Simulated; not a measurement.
**Vibrations at H_Cl in NaCl (Fm-3m)**

Which modes are local to H_Cl in NaCl (Fm-3m), and how do they shift with mass?

Calculated with an electronic-structure code; plane-wave PAW DFT, PBEsol; finite-displacement force constants among the atoms nearest to a defect, the others at rest.

**1. The starting structure**

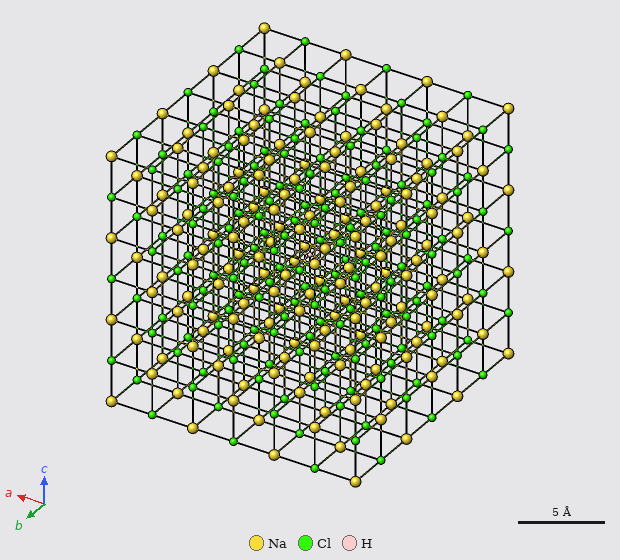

The starting structure, seen from a free direction (sodium yellow, chlorine green, hydrogen pink). H lies hidden behind other atoms in this view. Some periodic images of atoms are drawn too.

The cell holds 216 atoms: 108 Na, 107 Cl and 1 H. Its edges and angles: a = 16.800 Å, b = 16.800 Å, c = 16.800 Å, α = 90.0°, β = 90.0°, γ = 90.0°. It derives from NaCl (space group Fm-3m). Nearest the centre at fractional (0.500, 0.500, 0.500): H112 at 0.01 Å, Na116 at 2.67 Å, Na108 at 2.67 Å, Na106 at 2.67 Å, Na178 at 2.67 Å, Na107 at 2.67 Å, Na131 at 2.67 Å, Cl109 at 3.93 Å.

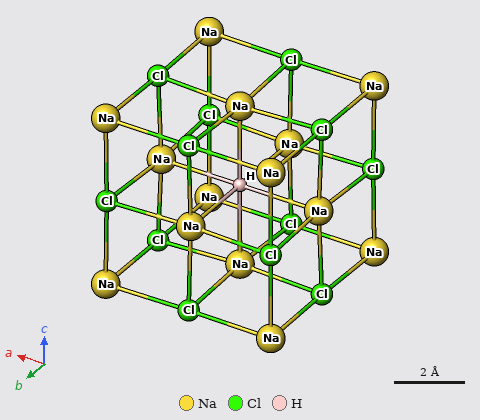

The atoms within 5 Å of the centre.

The cell's shortest repeat is 16.8 Å.

**2. Vibrational modes, charge 0**

Displacing only the atoms next to the defect is far cheaper than the whole cell and serves for modes that stay there; each atom costs up to six self-consistent solves.

The 7 atoms nearest to the defect's light atom are displaced in turn, the others stay at rest.

phon.q0/input.yaml reads:

```yaml
crystal:
  lattice:
    - [16.8, 0.0, 0.0]
    - [0.0, 16.8, 0.0]
    - [0.0, 0.0, 16.8]
  atoms:
    - { symbol: Na, position: [0.00012167723, 0.00011433099, 4.822106e-05] }
    - { symbol: Na, position: [0.00011729965, 0.16682416881, 0.16672473959] }
[... 32 atom lines left out ...]
    - { symbol: Na, position: [0.16723103276, 0.33410418374, 0.50005050848] }
    - { symbol: Na, position: [0.16724123575, 0.50009552256, 0.33410845435] }
[... 3 atom lines left out ...]
    - { symbol: Cl, position: [0.16835474726, 0.50008465919, 0.50004094596] }
[... 47 atom lines left out ...]
    - { symbol: Cl, position: [0.50011947567, 0.1683455896, 0.50006074695] }
[... 15 atom lines left out ...]
    - { symbol: Cl, position: [0.50011108081, 0.50012367653, 0.16827688266] }
    - { symbol: Na, position: [0.33335531841, 0.33336550167, 0.33331356114] }
    - { symbol: Na, position: [0.34119153756, 0.50007822617, 0.50006156534] }
    - { symbol: Na, position: [0.50008017406, 0.34113516078, 0.50003419578] }
    - { symbol: Na, position: [0.50007447522, 0.50011564039, 0.3412001405] }
    - { symbol: Cl, position: [0.33459845049, 0.33457540047, 0.50004164418] }
    - { symbol: Cl, position: [0.33460516676, 0.50010367831, 0.33451832301] }
    - { symbol: Cl, position: [0.50011390788, 0.33459770662, 0.33452855916] }
    - { symbol: H, position: [0.50021450905, 0.50017454475, 0.50022270905] }
    - { symbol: Na, position: [0.33337725186, 0.33339807521, 0.6668086363] }
[... 2 atom lines left out ...]
    - { symbol: Na, position: [0.50009726852, 0.50011021752, 0.65868086874] }
[... 1 atom line left out ...]
    - { symbol: Cl, position: [0.33460490254, 0.50009115394, 0.66554423747] }
    - { symbol: Cl, position: [0.50011106128, 0.33458566001, 0.6655666548] }
    - { symbol: Cl, position: [0.50009916987, 0.50011425166, 0.83174604549] }
[... 8 atom lines left out ...]
    - { symbol: Na, position: [0.3333919481, 0.66685421815, 0.33336902102] }
[... 1 atom line left out ...]
    - { symbol: Na, position: [0.50013322781, 0.65888764149, 0.50007912395] }
[... 1 atom line left out ...]
    - { symbol: Cl, position: [0.33460539304, 0.6655782828, 0.5000653772] }
[... 1 atom line left out ...]
    - { symbol: Cl, position: [0.5001176223, 0.6656207011, 0.33452402436] }
    - { symbol: Cl, position: [0.50012351155, 0.83179785275, 0.50006974605] }
    - { symbol: Na, position: [0.33340535581, 0.66680505917, 0.66681718286] }
[... 5 atom lines left out ...]
    - { symbol: Cl, position: [0.50012024881, 0.6656403846, 0.66561325529] }
[... 33 atom lines left out ...]
    - { symbol: Na, position: [0.66685995108, 0.33339565945, 0.33333750124] }
    - { symbol: Na, position: [0.65884777273, 0.50008005205, 0.50004144477] }
[... 2 atom lines left out ...]
    - { symbol: Cl, position: [0.66561398904, 0.33457311899, 0.50006525672] }
    - { symbol: Cl, position: [0.66559560319, 0.50010234736, 0.33452593761] }
[... 1 atom line left out ...]
    - { symbol: Cl, position: [0.83180898742, 0.50009332422, 0.50004368271] }
    - { symbol: Na, position: [0.66683117381, 0.33340886206, 0.66679750144] }
[... 4 atom lines left out ...]
    - { symbol: Cl, position: [0.66563493278, 0.50009003196, 0.6655902298] }
[... 10 atom lines left out ...]
    - { symbol: Na, position: [0.6668710541, 0.66684213226, 0.33338631808] }
[... 3 atom lines left out ...]
    - { symbol: Cl, position: [0.6656489677, 0.66561353371, 0.50007811824] }
[... 3 atom lines left out ...]
    - { symbol: Na, position: [0.66682385619, 0.66681720574, 0.66681459033] }
[... 6 atom lines left out ...]
    - { symbol: Cl, position: [0.83341339636, 0.83343501722, 0.83340899515] }
  host:
    repeats: [3, 3, 3]
    atoms:
      - { symbol: Na, position: [0.0, 0.0, 0.0] }
      - { symbol: Na, position: [0.0, 0.5, 0.5] }
      # ... 6 more atoms of the perfect host
basis:
  ecutwfc: 420
  xc_grid: 2
hamiltonian:
  xc: pbesol
kpoints:
  mp_grid: { grid: [1, 1, 1] }
scf:
  occupations: { method: fermi_dirac, width: 0.01 }
  max_iter: 100
output: {}
checkpoint:
  read: "../q0.relax_smeared.run"
  write: "../phon.q0.run"
  compress: false
  write_wavefunctions: false
  write_every: 100000
phonons:
  supercell: [1, 1, 1]
  displaced_sites: [105, 106, 107, 111, 115, 130, 177]
```

Run with:

```sh
> dft run input.yaml --threads 12 --pin off --max-ram 56524MiB --backend cuda --events-out ev --progress --plain --runs-dir out
```

What it wrote:

```text
[... repeated set-up lines and file paths are left out, and long positions are rounded to six places ...]
Engine: dft, aarch64-unknown-linux-gnu
[...]
Pseudopotential: Na, paw, valence charge 9, recommended cutoff 420 eV (normal), Na.paw
Pseudopotential: Cl, paw, valence charge 7, recommended cutoff 420 eV (normal), Cl.paw
Pseudopotential: H, paw, valence charge 1, recommended cutoff 420 eV (normal), H.paw
Functional definition: PBEsol
[...]
Crystal: 216 atoms, lattice volume = 4741.632 Å³
Basis set: ecut = 420 eV, 92589 PW (Γ), exchange–correlation on 240×240×240 points (8 copies of the dense FFT grid, shifted against one another)
Bands: 1077, of which v1, the nominal top of the filled ones, is band 861 counted from 1 (860 counted from 0)
[...]
k-points: 1
[...]
preconditioner: auto → Resta (q_TF=auto, 2.304 Å⁻¹)  ε∞=2.7  [insulator: Δε(μ)=3.814 eV  Ē_g=12.195 eV  σ=0.010 eV  W_gap=1.00  n_scr=948 (ndim 8)  ℏωp=15.8 eV  f_vac=0.017  D(μ)=0.00/eV (n_scr^D=0)   [...]
SCF iter   2: F=—  HF=-273302.304322 eV  |F-HF|=—  |Δ(HF+E_count)|=   4.48e-9  Δρ=4.23e-7  dr2=9.99e-9  ethr=2.45e-12  ⟨swp⟩=2.0  Hψ=1399  notcnv=0
[...]
SCF iter   4: F=-273302.304322 eV  HF=-273302.304322 eV  |F-HF|=1.16e-10  |Δ(HF+E_count)|=  8.15e-10  Δρ=2.36e-8  dr2=1.54e-11  ethr=1.00e-12  ⟨swp⟩=3.0  Hψ=3770  notcnv=0
SCF 1 converged in 4 iterations: F = -273302.304322 eV  dr2 = 1.54e-11
[...]
SCF 3 converged in 11 iterations: F = -273302.304322 eV  dr2 = 5.24e-13
[...]
SCF 8 converged in 9 iterations: F = -273302.304317 eV  dr2 = 7.25e-13
[...]
SCF 42 converged in 9 iterations: F = -273302.304316 eV  dr2 = 8.75e-13
[...]
SCF converged after 4 iterations
[...]
--- Phonons: 42 displaced members + reference (amplitude 0.0025 Å, Σ member SCF iterations 420) ---
  symmetry images taken by strict's conditions (phonons.symmetry_images: auto; settled by no image being taken that strict refuses)
  force constants formed among 7 of 216 sites (Na 105, Na 106, Na 107, H 111, Na 115, Na 130, Na 177); the other 209 at rest. The modes move the named sites alone.
  the frequencies, the zero-point energy and the sums are of the block with the acoustic sum rule laid on its rows. Row sums over every site: 1.2e-3 eV/Å² at the most
  transpose residual: 7.8e-6 eV/Å²
  largest component of a force at the reference: 3.8e-3 eV/Å on a named site, 4.0e-3 eV/Å on a site at rest
  frequencies among the named sites at Γ of the cell (cm⁻¹): 89.41 89.67 94.15 94.26 94.30 148.36 148.44 148.47 156.10 161.53 161.57 161.63 161.94 161.95 162.01 182.40 182.46 182.48 519.73 520.10 520.73
  unstable modes among the named sites: 0
  frequencies as built, with no sum rule (cm⁻¹): 89.42 89.67 94.16 94.26 94.30 148.32 148.40 148.42 156.10 161.49 161.53 161.58 161.90 161.90 161.96 182.36 182.42 182.44 519.67 520.05 520.70
  zero-point energy: 0.256753 eV/cell   skipped modes (ω ≤ 0): 0
  not written: the harmonic force-constant file, the file of eigenvectors (these modes' are written with the force constants), the density of states and the dispersion, which are of every site
[...]
```

Run time: 47 s. Hardware: 1 × NVIDIA GB200 with 12 threads of Arm Neoverse V2, shared host; peak memory 7 GiB; 3.5 min of CPU time.

Frequencies (cm⁻¹): 89, 90, 94, 94, 94, 148, 148, 148, 156, 162, 162, 162, 162, 162, 162, 182, 182, 182, 520, 520, 521.

The highest modes, neighbours within 0.3 cm⁻¹ together, with the atoms that hold the largest share of the mass-weighted motion:

```tsv
mode (cm⁻¹)	modes	mostly on	share
521	1	H112	0.98
520	1	H112	0.98
520	1	H112	0.98
182	3	6 Na atoms	1.00
162	3	6 Na atoms	0.99
162	3	6 Na atoms	1.00
```

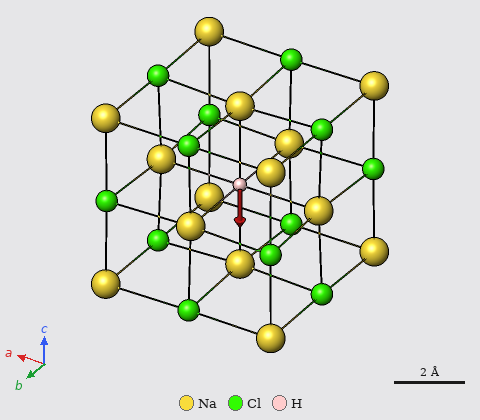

Displacements in the mode at 521 cm⁻¹; arrows are exaggerated.

The same force constants with one atom's mass changed (harmonic; one of equivalent atoms and modes; a selection: the three modes with most weight on each atom were tried, and rows pass where the shift fits the atom's share). 0.113 u is the muon, whose zero-point motion makes the harmonic value poor.

```tsv
atom	mass (u)	new mass (u)	mode (cm⁻¹)	with the new mass (cm⁻¹)	old over new
H112	1.008	0.113	521	1540	0.338
H112	1.008	0.113	520	1538	0.338
H112	1.008	0.113	520	1537	0.338
H112	1.008	2.014	521	372	1.399
H112	1.008	2.014	520	372	1.399
H112	1.008	3.016	521	308	1.692
H112	1.008	3.016	520	308	1.691
```

**3. Summary of results**

```json
{
  "atoms displaced": "7",
  "highest modes": "521, 520, 520, 182 (3 modes) cm⁻¹",
  "highest mode lies on": "H112, share 0.98"
}
```

**Reading.** The highest mode among the displaced atoms lies at 521 cm⁻¹, with a share of 0.98 on H112. More than 3 % above the host's highest zone-centre mode (255 cm⁻¹, from a linear-response run of the host's unit cell, which may be at another functional or a lower cutoff, so it is good to some per cent) lie 521 cm⁻¹ (H112), 520 cm⁻¹ (H112), 520 cm⁻¹ (H112). A mode above the host's spectrum can't spread into the crystal, and holding atoms can only lower the highest mode, so that one is local unless the host has higher modes off the zone centre. In the relaxed cell the nearest neighbours of H112 are Na116 at 2.66 Å, Na178 at 2.67 Å and Na131 at 2.67 Å. Whether the electrons beyond those of H⁺ bind to the hydrogen or fill the cell's lowest conduction state wasn't tested here; in the second case these are the modes of H⁺ beside free electrons. Deuterium moves the 521 cm⁻¹ mode to 372 cm⁻¹, a ratio of 1.399 against √2 = 1.414 for a hydrogen on a fixed wall. Limits: harmonic modes at zero temperature, the far atoms held, one cell of 216 atoms sampled at the zone centre, and PBEsol's own bond lengths, which move frequencies by a few per cent.

[Logs are printed without paths, hosts, clocks, repeated set-up lines and the standing remarks that a program may print on its own settings, such as how far it seeks lower states.]

[Hosts, paths, dates, database ids (printed as entryN), source tags and the programs' standing remarks are cut or masked in the printed files.]

[For some hosts the program warned that the k-mesh of the response run may be too coarse for force constants and the static dielectric constant; such warnings are not shown here.]
